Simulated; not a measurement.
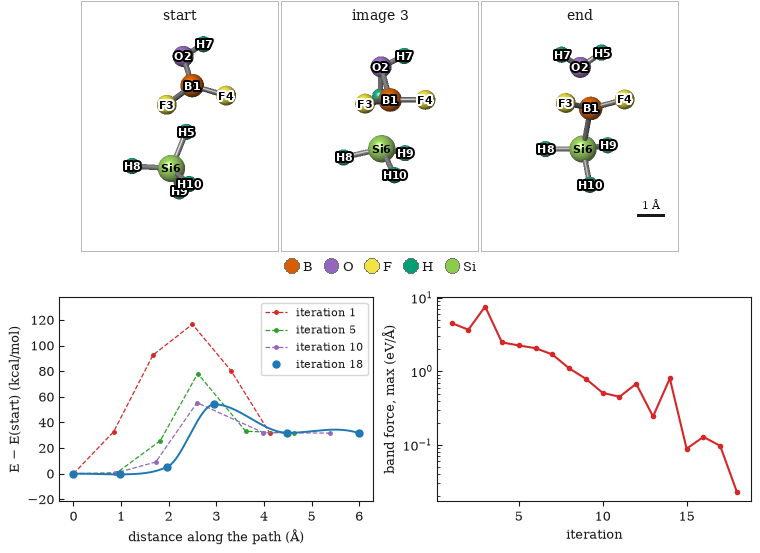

A search for the minimum-energy path of BSiH5OF2, made up of BHOF2 and SiH$_{4}$ by the nudged elastic band. Images are numbered from 0 (start) to 5 (end). The plot follows the band through its iterations. The picture is a ball-and-stick view, seen from a free direction.

The calculation used an electronic-structure code, RKS BLYP-D4/def2-SVP.

Input file:
```yaml
crystal:
  periodic: [false, false, false]
  atoms:
    - {symbol: B, position_ang: [0.035823, 0.716653, -1.632840]}
    - {symbol: O, position_ang: [1.179330, 1.423621, -1.672737]}
    - {symbol: F, position_ang: [0.079585, -0.593883, -1.775992]}
    - {symbol: F, position_ang: [-1.149781, 1.290541, -1.470366]}
    - {symbol: H, position_ang: [0.211428, 0.270470, 1.102034]}
    - {symbol: Si, position_ang: [-0.240777, -1.048600, 1.619980]}
    - {symbol: H, position_ang: [1.048474, 2.367697, -1.556845]}
    - {symbol: H, position_ang: [0.770527, -2.079717, 1.283449]}
    - {symbol: H, position_ang: [-0.387700, -0.952001, 3.094485]}
    - {symbol: H, position_ang: [-1.546910, -1.394881, 1.008731]}
basis:
  gaussian: {orbitals: def2-SVP}
hamiltonian: {xc: {name: BLYP}, dispersion: d4}
neb:
  images: 4
  climbing: immediate
  max_iterations: 40
  initial_path: idpp
  final_atoms:
    - {symbol: B, position_ang: [-0.450204, 0.164339, -0.648516]}
    - {symbol: O, position_ang: [1.143396, 1.145909, -0.397781]}
    - {symbol: F, position_ang: [-0.159656, -0.344548, -1.869287]}
    - {symbol: F, position_ang: [-1.308097, 1.211765, -0.673489]}
    - {symbol: H, position_ang: [0.880145, 2.074261, -0.372306]}
    - {symbol: Si, position_ang: [-0.443131, -1.074154, 0.971595]}
    - {symbol: H, position_ang: [1.658919, 1.019143, -1.204028]}
    - {symbol: H, position_ang: [0.766999, -1.943543, 0.974985]}
    - {symbol: H, position_ang: [-0.447405, -0.293047, 2.240595]}
    - {symbol: H, position_ang: [-1.640966, -1.960224, 0.978131]}
```

Run as
```bash
dft run in.yaml --threads 4 --pin off --events-out ev --progress --plain --max-ram 9574MiB
```

> Judge this run.

The run is converged, with reservations. The band converged in 18 iterations. The largest component of the band force went from 4.5 to 0.023 eV/Å. The climbing image converged on the top of the path. The largest force component is 0.80 eV/Å at the start and 0.79 eV/Å at the end; unless such forces sit on atoms held in place, that end is no minimum, and the barrier measured from it can be far off. The first iteration put the highest image at 116.6 kcal/mol. Forward barrier 54.2 kcal/mol, backward barrier 22.5 kcal/mol, with image 3 at the top; the reaction energy is +31.7 kcal/mol. Image 1 lies below both ends, at −0.5 kcal/mol, so an end isn't at the bottom of its valley.

Limits of the set-up: the start holds two separate molecules, 2.8 Å apart at their closest, whose relative position is a soft coordinate.

The run took 46 s on 4 threads of Intel Xeon 6975P-C (shared host).
